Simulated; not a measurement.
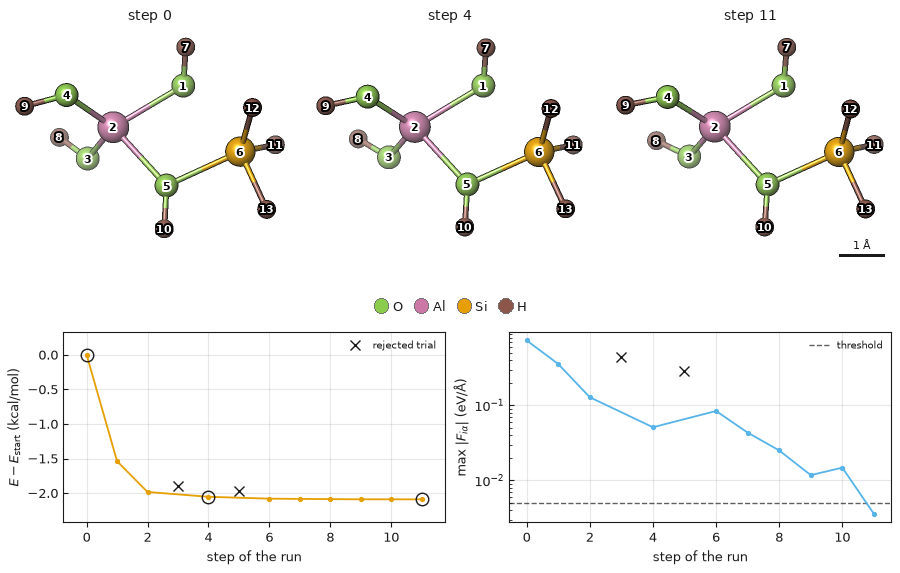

Frames of a relaxation of AlSiH$_{7}$O$_{4}$, marked on the history of the run. The picture is a ball-and-stick view, seen at a tilt.

The start comes from PBE-D4/def2-SVP.

All numbers below come from RKS PBE0-D4/def2-TZVP. Set-up: force threshold 0.005 eV/Å; at most 150 steps.

**What happens along the run?**

H8 moves most after the best rigid fit: 0.13 Å. Largest moves by element: H 0.13 Å, O 0.06 Å, Al 0.04 Å, Si 0.02 Å. Near-neighbour distances that change, for instance: O5–Si6 1.811 → 1.758 Å, O1–Al2 1.813 → 1.782 Å, Al2–O5 1.884 → 1.859 Å, Al2–O3 1.727 → 1.702 Å. Bond angles that change, for instance: Al2–O3–H8 121.2° → 124.2°. After 9 accepted moves (11 points after the start) the energy has fallen by 2.09 kcal/mol. The largest force component goes from 0.74 to 0.0036 eV/Å. The line search rejected the trial steps at points 3, 5 of the run, counted from 0. From step 0 to 4: H8 moves most (0.08 Å), energy −2.05 kcal/mol. From step 4 to 11: H8 moves most (0.06 Å), energy −0.04 kcal/mol.

Time and hardware: the PBE0-D4/def2-TZVP relaxation behind this (13 atoms in its input) took 55 s of wall time on 4 threads of Arm Neoverse V2. Launch command: `dft run in.yaml --threads 4 --pin off --events-out ev --progress --plain --max-ram 11315MiB`. The host was shared with other jobs. The program was a development build.
